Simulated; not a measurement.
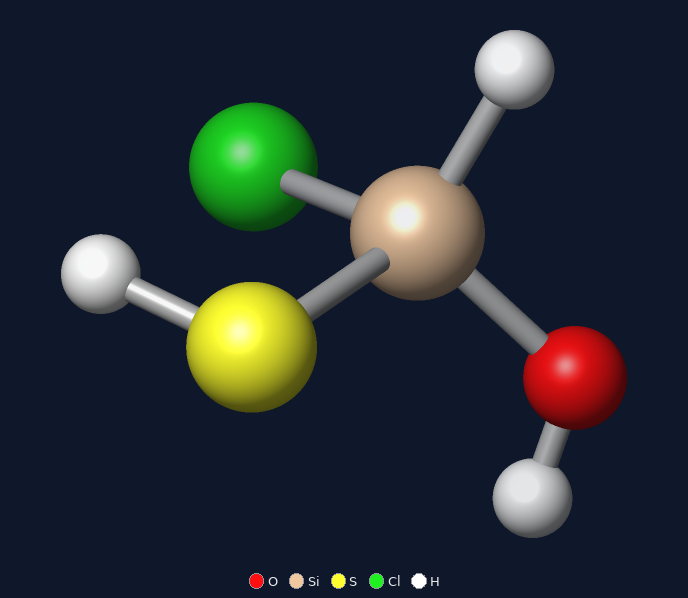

The geometry was computed by an optimisation with PBE-D4/def2-SVP. No frequency run is at hand to confirm it as a minimum. Properties computed with RKS PBE-D4/def2-SVP.

What does the calculation give?

The species is ClH3OSSi (`O[Si@H](S)Cl`).
- dipole moment: 0.98 D
- dispersion correction: −18.5 kJ/mol

The run behind this (7 atoms in its input) needed 16 s on 2 threads of Arm Neoverse V1. The host was shared, so the time is rough. The program was a development build.
